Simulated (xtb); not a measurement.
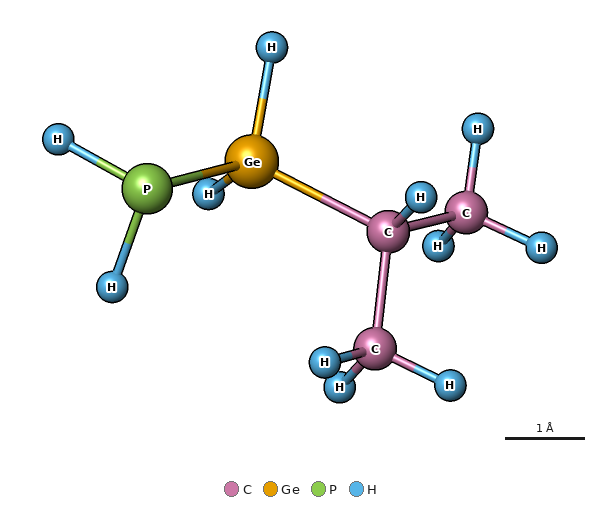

**Figure 1.** The input geometry (ball-and-stick view, seen at a tilt). Sticks mark near contacts. Bond lengths as drawn: C–C 1.53 Å, C–Ge 1.99 Å, C–H 1.09 to 1.10 Å, Ge–H 1.49 to 1.50 Å, Ge–P 2.27 Å and H–P 1.39 to 1.40 Å.

C3H11GeP: geometry relaxation (part 1 of 3)

- system: C3H11GeP, SMILES C[CH](C)[GeH2][PH2]
- method: GFN1-xTB, GBSA solvent ch2cl2 (xtb 6.7.1)

The geometry was optimised with GFN1-xTB.

## Input (input.xyz)
```
16

C     -1.14853600     0.08414600     1.12760000
C      0.29320200     0.27023200     0.65272000
C      1.25014600    -0.56760700     1.50273400
Ge     0.48469300    -0.09985800    -1.29571500
P     -0.90291800     1.29220700    -2.43958500
H     -1.82251300     0.75161900     0.58244600
H     -1.23714000     0.30929800     2.19141400
H     -1.48525800    -0.94339300     0.96728200
H      0.55578700     1.32967600     0.80345700
H      1.16497200    -0.29448600     2.55624300
H      2.28447500    -0.40427900     1.18810000
H      1.03027700    -1.63295500     1.40576000
H      0.32142000    -1.56483800    -1.55953300
H      1.90236200     0.17556600    -1.67739300
H     -0.64741000     0.79157400    -3.71559000
H     -2.04355900     0.50309600    -2.28995000
```

## File .CHRG
```
0
```

## File .UHF
```
0
```

## File input.inp
```
$gbsa
   gbsagrid=tight
$end
```

Launch command:
```bash
xtb input.xyz --gfn1 --opt --input input.inp --gbsa ch2cl2 > xtb.out 2> xtb.err
```

## Output
```
* xtb version 6.7.1
   ID    Z sym.   atoms
    1    6 C      1-3
    2   32 Ge     4
    3   15 P      5
    4    1 H      6-16

           -------------------------------------------------
          |                Calculation Setup                |
           -------------------------------------------------

          program call               : xtb input.xyz --gfn1 --opt --input input.inp --gbsa ch2cl2
          coordinate file            : input.xyz
          omp threads                :                     1

########################################################################
[WARNING] Please study the warnings concerning your input carefully
-1- prog_main_parseArguments: The use of '--gfn1' is discouraged, please use '--gfn 1' next time
########################################################################

           -------------------------------------------------
          |                 G F N 1 - x T B                 |
           -------------------------------------------------

      * Hamiltonian:
        H0-scaling (s, p, d)           1.850000    2.250000    2.000000
        zeta-weighting                 0.000000
      * Dispersion:
        s8                             2.400000
        a1                             0.630000
        a2                             5.000000
        s9                             0.000000
      * Repulsion:
        kExp                           1.500000
        rExp                           1.000000
      * Coulomb:
        alpha                          2.000000
        third order                    atomic
        anisotropic                    false
      * Halogen bond correction:
        rad-scale                      1.300000
        damping                        0.440000

      * Solvation model:               GBSA
        Solvent                        ch2cl2
        Parameter file                 internal GFN1-xTB/GBSA
        Dielectric constant                7.0000E+00
        Reference state                gsolv [1 M gas/solution]
        Free energy shift                  3.5459E-03 Eh       2.2251E+00 kcal/mol
        Temperature                        2.9815E+02 K
        Density                            1.3300E+00 kg/L
        Solvent mass                       8.4930E+01 g/mol
        Interaction kernel             Still
        Born radius scaling (c1)           1.4929E+00
        Born radii integrator          GBOBC
        Born offset                        6.4057E-02 a0       1.2105E-01 AA
        H-bond correction              false
        Ion screening                  false
        Surface tension                    1.0000E-05 Eh       1.5569E+01 dyn/cm
        Grid points                               974 per atom

          ...................................................
          :                      SETUP                      :
          :.................................................:
          :  # basis functions                  54          :
          :  # atomic orbitals                  52          :
          :  # shells                           34          :
          :  # electrons                        32          :
          :  # halogen bonds                     0          :
          :  max. iterations                   250          :
          :  Hamiltonian                  GFN1-xTB          :
          :  restarted?                      false          :
          :  GBSA solvation                   true          :
          :  PC potential                    false          :
          :  electronic temp.          300.0000000     K    :
          :  accuracy                    1.0000000          :
          :  -> integral cutoff          0.2500000E+02      :
          :  -> integral neglect         0.1000000E-07      :
          :  -> SCF convergence          0.1000000E-05 Eh   :
          :  -> wf. convergence          0.2000000E-04 e    :
          :  Broyden damping             0.4000000          :
          :  net charge                          0          :
          :  unpaired electrons                  0          :
          ...................................................

 iter      E             dE          RMSdq      gap      omega  full diag
   1    -16.6715722 -0.166716E+02  0.658E+00    6.06       0.0  T
   2    -16.7638169 -0.922447E-01  0.395E+00    5.17       1.0  T
   3    -16.7245448  0.392721E-01  0.170E+00    5.79       1.0  T
   4    -16.7518528 -0.273080E-01  0.826E-01    5.26       1.0  T
   5    -16.7778740 -0.260212E-01  0.290E-01    5.46       1.0  T
   6    -16.7807106 -0.283667E-02  0.374E-02    5.48       1.0  T
   7    -16.7807129 -0.227324E-05  0.184E-02    5.48       1.4  T
   8    -16.7807147 -0.181574E-05  0.307E-03    5.48       8.1  T
   9    -16.7807149 -0.213357E-06  0.862E-04    5.48      29.0  T
  10    -16.7807149 -0.102395E-07  0.169E-04    5.48     148.3  T
  11    -16.7807149 -0.391793E-10  0.673E-05    5.48     371.6  T

   *** convergence criteria satisfied after 11 iterations ***

         #    Occupation            Energy/Eh            Energy/eV
      -------------------------------------------------------------
         1        2.0000           -0.7565159             -20.5858
       ...           ...                  ...                  ...
        10        2.0000           -0.5089017             -13.8479
        11        2.0000           -0.4903747             -13.3438
        12        2.0000           -0.4797448             -13.0545
        13        2.0000           -0.4746583             -12.9161
        14        2.0000           -0.4647113             -12.6454
        15        2.0000           -0.4344422             -11.8218
        16        2.0000           -0.4201178             -11.4320 (HOMO)
        17                         -0.2185720              -5.9476 (LUMO)
        18                         -0.2037900              -5.5454
        19                         -0.1906053              -5.1866
        20                         -0.1789069              -4.8683
        21                         -0.1524523              -4.1484
       ...                                ...                  ...
        52                          1.2413651              33.7793
      -------------------------------------------------------------
                  HL-Gap            0.2015457 Eh            5.4843 eV
             Fermi-level           -0.3193449 Eh           -8.6898 eV

 SCC (total)                   0 d,  0 h,  0 min,  0.059 sec
 SCC setup                      ...        0 min,  0.002 sec (  4.076%)
 Dispersion                     ...        0 min,  0.000 sec (  0.216%)
 classical contributions        ...        0 min,  0.000 sec (  0.095%)
 integral evaluation            ...        0 min,  0.015 sec ( 25.657%)
 iterations                     ...        0 min,  0.015 sec ( 26.212%)
 molecular gradient             ...        0 min,  0.025 sec ( 43.027%)
 printout                       ...        0 min,  0.000 sec (  0.647%)

         :::::::::::::::::::::::::::::::::::::::::::::::::::::
         ::                     SUMMARY                     ::
         :::::::::::::::::::::::::::::::::::::::::::::::::::::
         :: total energy             -16.602754647845 Eh    ::
         :: total w/o Gsasa/hb       -16.593561505404 Eh    ::
         :: gradient norm              0.002440341759 Eh/a0 ::
         :: HOMO-LUMO gap              5.484338217402 eV    ::
         ::.................................................::
         :: SCC energy               -16.780714945215 Eh    ::
         :: -> electrostatic           0.014610500886 Eh    ::
         :: -> Gsolv                  -0.010567125909 Eh    ::
         ::    -> Gelec               -0.001373983468 Eh    ::
         ::    -> Gsasa               -0.012739019071 Eh    ::
         ::    -> Ghb                  0.000000000000 Eh    ::
         ::    -> Gshift               0.003545876630 Eh    ::
         :: repulsion energy           0.184519464016 Eh    ::
         :: dispersion energy         -0.006559166646 Eh    ::
         :: halogen bond corr.         0.000000000000 Eh    ::
         :: add. restraining           0.000000000000 Eh    ::
         :: total charge               0.000000000000 e     ::
         :::::::::::::::::::::::::::::::::::::::::::::::::::::

      -----------------------------------------------------------
     |                   =====================                   |
     |                        A N C O P T                        |
     |                   =====================                   |
     |               Approximate Normal Coordinate               |
     |                Rational Function Optimizer                |
      -----------------------------------------------------------
      -----------------------------------------------------------
     |                   =====================                   |
     |                        A N C O P T                        |
     |                   =====================                   |
     |               Approximate Normal Coordinate               |
     |                Rational Function Optimizer                |
      -----------------------------------------------------------

          ...................................................
          :                      SETUP                      :
          :.................................................:
          :   optimization level            normal          :
          :   max. optcycles                   200          :
          :   ANC micro-cycles                  20          :
          :   degrees of freedom                42          :
          :.................................................:
          :   RF solver                   davidson          :
          :   write xtbopt.log                true          :
          :   linear?                        false          :
          :   energy convergence         0.5000000E-05 Eh   :
          :   grad. convergence          0.1000000E-02 Eh/α :
          :   maxmium RF displ.          1.0000000          :
          :   Hlow (freq-cutoff)         0.1000000E-01      :
          :   Hmax (freq-cutoff)         5.0000000          :
          :   S6 in model hess.         20.0000000          :
          ...................................................

generating ANC from exact Hessian ...
Using Lindh-Hessian (1995)
 Shifting diagonal of input Hessian by    1.0243108597997232E-002
 Lowest  eigenvalues of input Hessian
    0.010000    0.000000    0.000000    0.000000    0.000000    0.000000
    0.000000    0.010693    0.011127    0.012398    0.013076    0.013194
    0.014206    0.014850    0.017614    0.018085    0.020033    0.023099
 Highest eigenvalues
    1.078102    1.088829    1.102802    1.118483    1.157424    1.210970

........................................................................
.............................. CYCLE    1 ..............................
........................................................................

 iter      E             dE          RMSdq      gap      omega  full diag
   1    -16.7807149 -0.167807E+02  0.789E-06    5.48       0.0  T
   2    -16.7807149  0.621725E-12  0.653E-06    5.48    3830.8  T
   3    -16.7807149 -0.163425E-11  0.318E-06    5.48    7871.8  T
     SCC iter.                  ...        0 min,  0.003 sec
     gradient                   ...        0 min,  0.017 sec
 * total energy  :   -16.6027546 Eh     change       -0.1362572E-09 Eh
   gradient norm :     0.0024403 Eh/α   predicted     0.0000000E+00 (-100.00%)
   displ. norm   :     0.0471014 α      lambda       -0.6336299E-04
   maximum displ.:     0.0276662 α      in ANC's #14, #5, #3, ...

........................................................................
.............................. CYCLE    2 ..............................
........................................................................

 iter      E             dE          RMSdq      gap      omega  full diag
   1    -16.7801602 -0.167802E+02  0.165E-02    5.49       0.0  T
   2    -16.7801567  0.350911E-05  0.173E-02    5.49       1.4  T
   3    -16.7801682 -0.115391E-04  0.408E-03    5.49       6.1  T
   4    -16.7801684 -0.131229E-06  0.194E-03    5.49      12.9  T
   5    -16.7801684 -0.241994E-07  0.776E-04    5.49      32.2  T
   6    -16.7801684 -0.125732E-07  0.179E-04    5.49     139.3  T
   7    -16.7801684 -0.159719E-09  0.210E-05    5.49    1192.1  T
     SCC iter.                  ...        0 min,  0.004 sec
     gradient                   ...        0 min,  0.014 sec
 * total energy  :   -16.6027751 Eh     change       -0.2048849E-04 Eh
   gradient norm :     0.0015453 Eh/α   predicted    -0.3175190E-04 (  54.97%)
   displ. norm   :     0.0542629 α      lambda       -0.2920899E-04
   maximum displ.:     0.0276670 α      in ANC's #3, #5, #14, ...

........................................................................
.............................. CYCLE    3 ..............................
........................................................................

 iter      E             dE          RMSdq      gap      omega  full diag
   1    -16.7799960 -0.167800E+02  0.177E-02    5.49       0.0  T
   2    -16.7799968 -0.773581E-06  0.697E-03    5.50       3.6  T
   3    -16.7799977 -0.932687E-06  0.839E-03    5.50       3.0  T
   4    -16.7799992 -0.149834E-05  0.297E-03    5.50       8.4  T
   5    -16.7799993 -0.431355E-07  0.487E-04    5.50      51.4  T
   6    -16.7799993 -0.430439E-08  0.919E-05    5.50     272.2  T
   7    -16.7799993 -0.455458E-10  0.927E-06    5.50    2697.5  T
     SCC iter.                  ...        0 min,  0.004 sec
     gradient                   ...        0 min,  0.024 sec
 * total energy  :   -16.6027757 Eh     change       -0.5247165E-06 Eh
   gradient norm :     0.0015544 Eh/α   predicted    -0.1462372E-04 (2686.98%)
   displ. norm   :     0.0415507 α      lambda       -0.2472106E-04
   maximum displ.:     0.0226786 α      in ANC's #6, #5, #7, ...

........................................................................
.............................. CYCLE    4 ..............................
........................................................................

 iter      E             dE          RMSdq      gap      omega  full diag
   1    -16.7800677 -0.167801E+02  0.611E-03    5.50       0.0  T
   2    -16.7800679 -0.145243E-06  0.245E-03    5.50      10.2  T
   3    -16.7800679 -0.609015E-08  0.108E-03    5.50      23.2  T
   4    -16.7800679 -0.184492E-07  0.375E-04    5.50      66.7  T
   5    -16.7800679  0.134094E-08  0.305E-04    5.50      81.9  T
   6    -16.7800679 -0.248303E-08  0.702E-05    5.50     356.3  T
   7    -16.7800679 -0.341984E-10  0.913E-06    5.50    2737.1  T
     SCC iter.                  ...        0 min,  0.007 sec
     gradient                   ...        0 min,  0.021 sec
 * total energy  :   -16.6027884 Eh     change       -0.1273572E-04 Eh
   gradient norm :     0.0009635 Eh/α   predicted    -0.1237058E-04 (  -2.87%)
   displ. norm   :     0.0301578 α      lambda       -0.1163733E-04
   maximum displ.:     0.0121900 α      in ANC's #14, #7, #2, ...

........................................................................
.............................. CYCLE    5 ..............................
........................................................................

 iter      E             dE          RMSdq      gap      omega  full diag
   1    -16.7802303 -0.167802E+02  0.879E-03    5.50       0.0  T
   2    -16.7802305 -0.272742E-06  0.577E-03    5.49       4.3  T
   3    -16.7802316 -0.105796E-05  0.292E-03    5.49       8.6  T
   4    -16.7802318 -0.228720E-06  0.920E-04    5.49      27.2  T
   5    -16.7802318 -0.261700E-08  0.489E-04    5.49      51.1  T
   6    -16.7802318 -0.447582E-08  0.153E-04    5.49     163.8  T
   7    -16.7802318 -0.199783E-09  0.140E-05    5.49    1788.3  T
     SCC iter.                  ...        0 min,  0.007 sec
     gradient                   ...        0 min,  0.022 sec
 * total energy  :   -16.6027913 Eh     change       -0.2896556E-05 Eh
   gradient norm :     0.0007483 Eh/α   predicted    -0.5821826E-05 ( 100.99%)
   displ. norm   :     0.0271765 α      lambda       -0.7336504E-05
   maximum displ.:     0.0214010 α      in ANC's #5, #2, #3, ...

   *** GEOMETRY OPTIMIZATION CONVERGED AFTER 5 ITERATIONS ***

------------------------------------------------------------------------
 total energy gain   :        -0.0000366 Eh       -0.0230 kcal/mol
 total RMSD          :         0.0233851 a0        0.0124 Å
 total power (kW/mol):        -0.0192426 (step)   -0.5266 (real)
------------------------------------------------------------------------
```

Run time: the xtb run behind this (16 atoms in its input) took 0.35 s (wall time) on one thread of Intel Xeon at 2.5 GHz (Skylake/Cascade Lake). The host was shared with other jobs.
